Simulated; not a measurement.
**BrF₂Ga with the probe H2O: a probe moved round a molecule**

A grid of calculations on BrF₂Ga (SMILES [F][Ga]([F])[Br]) with the probe H2O, to see where the energy is lowest and how it rises around there.

The runs use an electronic-structure code; RKS PBE-D4/def2-SVPD.

### Step 1. The starting structure

SMILES `[F][Ga]([F])[Br]`, 4 atoms, charge 0, spin multiplicity 1.

Atoms are counted from 1 here; the program's logs count them from 0.

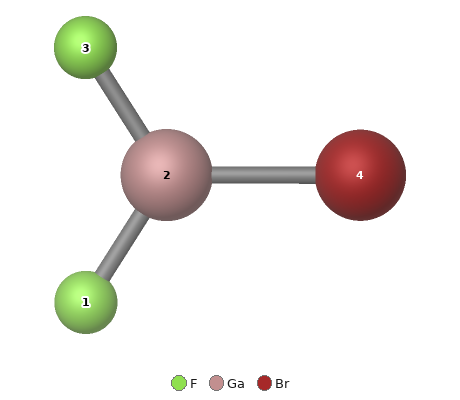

As it starts; fluorine green, gallium pink, bromine red; atoms are numbered from 1 in the order of the file.

As a file:

```mol
BrF2Ga
  3D, bonds by distance, orders not assigned

  4  3  0  0  0  0  0  0  0  0999 V2000
   -0.8044   -0.4639    1.5525 F   0  0
    0.0534   -0.0642    0.0629 Ga  0  0
    1.7235   -0.6282   -0.0195 F   0  0
   -0.9169    1.0960   -1.6162 Br  0  0
  1  2  8  0
  2  3  8  0
  2  4  8  0
M  END
```

### Step 2. Geometry optimisation

input.yaml reads:

```yaml
crystal:
  periodic: [false, false, false]
  atoms:
    - { symbol: F, position_ang: [-0.80437, -0.463919, 1.552524] }
    - { symbol: Ga, position_ang: [0.053381, -0.064209, 0.06293] }
    - { symbol: F, position_ang: [1.723517, -0.628166, -0.019453] }
    - { symbol: Br, position_ang: [-0.916928, 1.095995, -1.616202] }
basis:
  gaussian: { orbitals: def2-SVPD }
hamiltonian:
  xc: pbe
  dispersion: d4
output:
  forces: true
relax:
  f_tol: 0.003
  max_steps: 120
```

Started as:

```bash
$ dft run input.yaml --threads 1 --pin off --max-ram 2560MiB --backend cpu --events-out ev --progress --plain --runs-dir out
```

Log:

```text
Warning: RAYON_NUM_THREADS=1 ignored (pool sized by the plan → 1); use --threads N
The last accepted step is kept in <dir> (removed where the run ends without a failure and the disk answers)
Engine: dft, aarch64-unknown-linux-gnu
Functional definition: PBE
  parameter kappa = 0.804
  parameter beta = 0.06672455060314922
  exchange = pbe_x(kappa = kappa, mu = beta*pi^2/3)
  correlation = pbe_c(beta = beta)
1224 factors; their error is unknown
mean field evaluation 1: about -127813.3668 eV, gradient 6.3e1 eV
mean field evaluation 2: about -127756.1932 eV, gradient 1.9e2 eV
mean field evaluation 4: about -127819.1286 eV, gradient 1.3e1 eV
mean field evaluation 8: about -127819.4244 eV, gradient 2.0e-1 eV
mean field evaluation 16: about -127819.3763 eV, gradient 2.7e-5 eV
mean field -127819.37625048 eV, -4697.2754381203 hartree, gradient 2.7e-5 eV, S^2 0.000000; 0 other end points of the search recorded, 0 dependent functions left out
the calculation of the forces begins
reference -127819.37630104 eV, -4697.2754399783 hartree; 42, 42 occupied and 83, 83 virtual orbitals, 1224 factors
relax step   1: F+E_penalty+E_count = -127819.46241270 eV  Δ(F+E_penalty+E_count) = +0.000e0 eV  max|allowed force component| = 2.481e-2 eV/Å  Δτ_max = 0.0000 Å  (27 SCF iters, accepted)
these checks for a lower state are left out or cut short: starts, cluster_reference, orbital_swaps, neighbouring_geometries, increment
1224 factors; their error is unknown
mean field -127819.37627636 eV, -4697.2754390712 hartree, gradient 3.8e-5 eV, S^2 0.000000; 0 other end points of the search recorded, 0 dependent functions left out
the calculation of the forces begins
reference -127819.37632692 eV, -4697.2754409293 hartree; 42, 42 occupied and 83, 83 virtual orbitals, 1224 factors
relax step   2: F+E_penalty+E_count = -127819.46243144 eV  Δ(F+E_penalty+E_count) = -1.874e-5 eV  max|allowed force component| = 1.674e-2 eV/Å  Δτ_max = 0.0051 Å  (27 SCF iters, accepted)
these checks for a lower state are left out or cut short: starts, cluster_reference, orbital_swaps, neighbouring_geometries, increment
1224 factors; their error is unknown
mean field -127819.37630836 eV, -4697.2754402471 hartree, gradient 3.9e-5 eV, S^2 0.000000; 0 other end points of the search recorded, 0 dependent functions left out
the calculation of the forces begins
reference -127819.37635892 eV, -4697.2754421053 hartree; 42, 42 occupied and 83, 83 virtual orbitals, 1224 factors
relax step   3: F+E_penalty+E_count = -127819.46247064 eV  Δ(F+E_penalty+E_count) = -3.921e-5 eV  max|allowed force component| = 9.063e-4 eV/Å  Δτ_max = 0.0032 Å  (27 SCF iters, accepted)
1224 factors; their error is unknown
mean field evaluation 32: about -127818.7419 eV, gradient 1.8e1 eV
mean field -127819.37630836 eV, -4697.2754402471 hartree, gradient 3.9e-5 eV, S^2 0.000000; 1 other end points of the search recorded, 0 dependent functions left out
the calculation of the forces begins
reference -127819.37635892 eV, -4697.2754421053 hartree; 42, 42 occupied and 83, 83 virtual orbitals, 1224 factors
Total energy: -127819.46252121 eV, -4697.2786085108 hartree
Atom 0 at    -0.807016    -0.463837     1.552699 Å, force    -0.000360     0.000318    -0.000226 eV/Å
Atom 1 at     0.054651    -0.063647     0.065503 Å, force    -0.000229    -0.000031    -0.000225 eV/Å
Atom 2 at     1.724444    -0.627970    -0.022224 Å, force     0.000051     0.000278    -0.000455 eV/Å
Atom 3 at    -0.916479     1.095156    -1.616180 Å, force     0.000538    -0.000565     0.000906 eV/Å
Dipole moment:    -0.150576     0.179761    -0.260775 e Å
```

Wall time 27 s (1 thread of Arm Neoverse N1, shared host); peak memory 0.17 GiB.

Relaxation path:

```csv
step,energy from step 1 (eV),largest force component (eV/Å)
1,0.0000,0.0248
2,0.0000,0.0167
3,-0.0001,0.0009
```

Distances of close pairs at the start and the end, largest changes first:

| bond | before (Å) | after (Å) | change (Å) |
| --- | --- | --- | --- |
| Ga2–Br4 | 2.260 | 2.261 | +0.002 |
| Ga2–F3 | 1.765 | 1.765 | +0.000 |
| F1–Ga2 | 1.765 | 1.765 | -0.000 |

### Step 3. Reference run: H2O, relaxed

input.yaml reads:

```yaml
crystal:
  periodic: [false, false, false]
  atoms:
    - { symbol: H, position_ang: [-0.004442, 0.0, -0.009228] }
    - { symbol: O, position_ang: [-0.003186, 0.0, 0.962675] }
    - { symbol: H, position_ang: [0.937628, 0.0, 1.206553] }
basis:
  gaussian: { orbitals: def2-SVPD }
hamiltonian:
  xc: pbe
  dispersion: d4
output:
  forces: true
relax:
  f_tol: 0.003
  max_steps: 120
```

Started as:

```bash
$ dft run input.yaml --threads 1 --pin off --max-ram 2560MiB --backend cpu --events-out ev --progress --plain --runs-dir out
```

Log:

```text
Warning: RAYON_NUM_THREADS=1 ignored (pool sized by the plan → 1); use --threads N
[... 7 set-up lines as earlier in the session ...]
313 factors; their error is unknown
mean field evaluation 1: about -2070.7833 eV, gradient 5.5e1 eV
mean field evaluation 2: about -2043.9233 eV, gradient 1.3e2 eV
mean field evaluation 4: about -2076.1299 eV, gradient 6.8e-1 eV
mean field evaluation 8: about -2076.1182 eV, gradient 1.3e-1 eV
mean field -2076.11827441 eV, -76.2959393412 hartree, gradient 1.7e-5 eV, S^2 0.000000; 0 other end points of the search recorded, 0 dependent functions left out
the calculation of the forces begins
reference -2076.11830484 eV, -76.2959404595 hartree; 5, 5 occupied and 34, 34 virtual orbitals, 313 factors
relax step   1: F+E_penalty+E_count = -2076.12364083 eV  Δ(F+E_penalty+E_count) = +0.000e0 eV  max|allowed force component| = 2.038e-2 eV/Å  Δτ_max = 0.0000 Å  (23 SCF iters, accepted)
these checks for a lower state are left out or cut short: starts, cluster_reference, orbital_swaps, neighbouring_geometries, increment
313 factors; their error is unknown
mean field evaluation 16: about -2076.1308 eV, gradient 1.4e-1 eV
mean field -2076.11828518 eV, -76.2959397367 hartree, gradient 2.4e-5 eV, S^2 0.000000; 0 other end points of the search recorded, 0 dependent functions left out
the calculation of the forces begins
reference -2076.11831560 eV, -76.2959408549 hartree; 5, 5 occupied and 34, 34 virtual orbitals, 313 factors
relax step   2: F+E_penalty+E_count = -2076.12365244 eV  Δ(F+E_penalty+E_count) = -1.161e-5 eV  max|allowed force component| = 1.180e-2 eV/Å  Δτ_max = 0.0003 Å  (16 SCF iters, accepted)
these checks for a lower state are left out or cut short: starts, cluster_reference, orbital_swaps, neighbouring_geometries, increment
313 factors; their error is unknown
mean field -2076.11829027 eV, -76.2959399239 hartree, gradient 3.4e-5 eV, S^2 0.000000; 0 other end points of the search recorded, 0 dependent functions left out
the calculation of the forces begins
reference -2076.11832069 eV, -76.2959410419 hartree; 5, 5 occupied and 34, 34 virtual orbitals, 313 factors
relax step   3: F+E_penalty+E_count = -2076.12365866 eV  Δ(F+E_penalty+E_count) = -6.226e-6 eV  max|allowed force component| = 7.533e-4 eV/Å  Δτ_max = 0.0005 Å  (16 SCF iters, accepted)
313 factors; their error is unknown
mean field evaluation 32: about -2076.1308 eV, gradient 1.5e-1 eV
mean field -2076.11829027 eV, -76.2959399239 hartree, gradient 3.4e-5 eV, S^2 0.000000; 1 other end points of the search recorded, 0 dependent functions left out
the calculation of the forces begins
reference -2076.11832069 eV, -76.2959410419 hartree; 5, 5 occupied and 34, 34 virtual orbitals, 313 factors
Total energy: -2076.12368909 eV, -76.2961383267 hartree
Atom 0 at    -0.003664    -0.000000    -0.008914 Å, force    -0.000140     0.000000    -0.000753 eV/Å
Atom 1 at    -0.003854    -0.000000     0.963193 Å, force    -0.000555    -0.000000     0.000430 eV/Å
Atom 2 at     0.937518     0.000000     1.205721 Å, force     0.000694     0.000000     0.000324 eV/Å
Dipole moment:     0.302693    -0.000000    -0.234546 e Å
```

Wall time 1.9 s (1 thread of Arm Neoverse N1, shared host); peak memory 0.079 GiB.

Along the way:

```csv
step,energy from step 1 (eV),largest force component (eV/Å)
1,0.0000,0.0204
2,0.0000,0.0118
3,0.0000,0.0008
```

Distances of close pairs at the start and the end, largest changes first:

```csv
bond,before (Å),after (Å),change (Å)
O2–H3,0.972,0.972,+0.000
H1–O2,0.972,0.972,+0.000
```

### Step 4. Setting up the map

The probe is moved over a plane parallel to the molecule's main plane, 2.50 Å above it (x and y are the axes of that plane, centred on the molecule).

First coordinate, x of the probe's H atom: 17 values from −3.44 Å. Second coordinate, y of the probe's H atom: 15 values from −3.01 Å.

Nothing else is relaxed (molecule and probe rigid, the probe upright with H nearest the plane). Energies count from molecule and probe far apart, each relaxed in its own basis (no counterpoise correction). Points are written as (first, second).

The probe H2O moves over a plane: parallel to the molecule's main plane, 2.50 Å above it. The molecule is turned into the frame of its main axes, as the inputs below show.

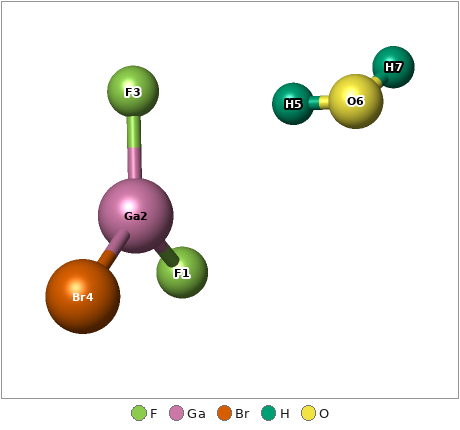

The geometry at (0.86 Å, 1.29 Å).

Of the runs on the grid, 2 are shown in the steps below; the others differ only in the two coordinates.

### Step 5. Grid point (1.29 Å, −2.15 Å)

input.yaml reads:

```yaml
crystal:
  periodic: [false, false, false]
  atoms:
    - { symbol: F, position_ang: [1.035827, -1.492962, -1.5e-05] }
    - { symbol: Ga, position_ang: [0.094856, 4.0e-06, 4.3e-05] }
    - { symbol: F, position_ang: [1.035871, 1.492939, -1.5e-05] }
    - { symbol: Br, position_ang: [-2.166554, 1.9e-05, -1.3e-05] }
    - { symbol: H, position_ang: [1.29, -2.15, 2.5] }
    - { symbol: O, position_ang: [1.29, -2.15, 3.472107] }
    - { symbol: H, position_ang: [2.23142, -2.15, 3.71445] }
basis:
  gaussian: { orbitals: def2-SVPD }
hamiltonian:
  xc: pbe
  dispersion: d4
output:
  forces: true
```

Started as:

```bash
$ dft run input.yaml --threads 1 --pin off --max-ram 2560MiB --backend cpu --events-out ev --progress --plain --runs-dir out
```

Log:

```text
Warning: RAYON_NUM_THREADS=1 ignored (pool sized by the plan → 1); use --threads N
[... 6 set-up lines as earlier in the session ...]
1537 factors; their error is unknown
mean field evaluation 1: about -129884.4078 eV, gradient 8.4e1 eV
mean field evaluation 2: about -129766.9198 eV, gradient 2.2e2 eV
mean field evaluation 4: about -129894.9909 eV, gradient 2.1e1 eV
mean field evaluation 8: about -129895.6605 eV, gradient 3.3e-1 eV
mean field evaluation 16: about -129895.5976 eV, gradient 1.8e-3 eV
mean field -129895.59761598 eV, -4773.5751659889 hartree, gradient 1.7e-5 eV, S^2 0.000000; 0 other end points of the search recorded, 0 dependent functions left out
the calculation of the forces begins
reference -129895.59767760 eV, -4773.5751682532 hartree; 47, 47 occupied and 117, 117 virtual orbitals, 1537 factors
Total energy: -129895.70977782 eV, -4773.5792878606 hartree
Atom 0 at     1.035827    -1.492962    -0.000015 Å, force     0.090995    -0.130345     0.120649 eV/Å
Atom 1 at     0.094856     0.000004     0.000043 Å, force    -0.153542     0.180553     0.032649 eV/Å
Atom 2 at     1.035871     1.492939    -0.000015 Å, force     0.015024    -0.039501    -0.011509 eV/Å
Atom 3 at    -2.166554     0.000019    -0.000013 Å, force     0.048215    -0.017409    -0.006881 eV/Å
Atom 4 at     1.290000    -2.150000     2.500000 Å, force     0.054703    -0.071329    -0.132843 eV/Å
Atom 5 at     1.290000    -2.150000     3.472107 Å, force    -0.054723     0.077487     0.011502 eV/Å
Atom 6 at     2.231420    -2.150000     3.714450 Å, force    -0.000672     0.000543    -0.013568 eV/Å
Dipole moment:    -0.072665     0.015473    -0.251995 e Å
```

Run time: 12 s. Hardware: 1 thread of Arm Neoverse N1, shared host; peak memory 0.22 GiB.

That is −11.9 kJ/mol from the zero.

### Step 6. The run at (0.86 Å, 1.29 Å)

Edit input.yaml of step 5 so:

```diff
@@ -7,5 +7,5 @@
     - { symbol: Br, position_ang: [-2.166554, 1.9e-05, -1.3e-05] }
-    - { symbol: H, position_ang: [1.29, -2.15, 2.5] }
-    - { symbol: O, position_ang: [1.29, -2.15, 3.472107] }
-    - { symbol: H, position_ang: [2.23142, -2.15, 3.71445] }
+    - { symbol: H, position_ang: [0.86, 1.29, 2.5] }
+    - { symbol: O, position_ang: [0.86, 1.29, 3.472107] }
+    - { symbol: H, position_ang: [1.80142, 1.29, 3.71445] }
 basis:
```

Started as:

```bash
$ dft run input.yaml --threads 1 --pin off --max-ram 2560MiB --backend cpu --events-out ev --progress --plain --runs-dir out
```

Log:

```text
Warning: RAYON_NUM_THREADS=1 ignored (pool sized by the plan → 1); use --threads N
[... 6 set-up lines as earlier in the session ...]
1537 factors; their error is unknown
mean field evaluation 1: about -129884.3440 eV, gradient 8.4e1 eV
mean field evaluation 2: about -129770.2814 eV, gradient 2.2e2 eV
mean field evaluation 4: about -129894.8561 eV, gradient 2.2e1 eV
mean field evaluation 8: about -129895.5897 eV, gradient 3.2e-1 eV
mean field evaluation 16: about -129895.5261 eV, gradient 6.8e-4 eV
mean field -129895.52607160 eV, -4773.5725367814 hartree, gradient 8.2e-5 eV, S^2 0.000000; 0 other end points of the search recorded, 0 dependent functions left out
the calculation of the forces begins
reference -129895.52613205 eV, -4773.5725390027 hartree; 47, 47 occupied and 117, 117 virtual orbitals, 1537 factors
Total energy: -129895.64785706 eV, -4773.5770123145 hartree
Atom 0 at     1.035827    -1.492962    -0.000015 Å, force     0.023510     0.048678    -0.005121 eV/Å
Atom 1 at     0.094856     0.000004     0.000043 Å, force    -0.224511    -0.277630    -0.090583 eV/Å
Atom 2 at     1.035871     1.492939    -0.000015 Å, force     0.075330     0.083341     0.166703 eV/Å
Atom 3 at    -2.166554     0.000019    -0.000013 Å, force     0.063664     0.024388     0.001419 eV/Å
Atom 4 at     0.860000     1.290000     2.500000 Å, force     0.160557     0.263990    -0.025234 eV/Å
Atom 5 at     0.860000     1.290000     3.472107 Å, force    -0.123734    -0.138011    -0.017309 eV/Å
Atom 6 at     1.801420     1.290000     3.714450 Å, force     0.025184    -0.004757    -0.029875 eV/Å
Dipole moment:    -0.069435     0.000912    -0.238369 e Å
```

Run time: 12 s. Hardware: 1 thread of Arm Neoverse N1, shared host; peak memory 0.23 GiB.

Energy on the map's scale: −5.9 kJ/mol.

[end of part 1 of 2]
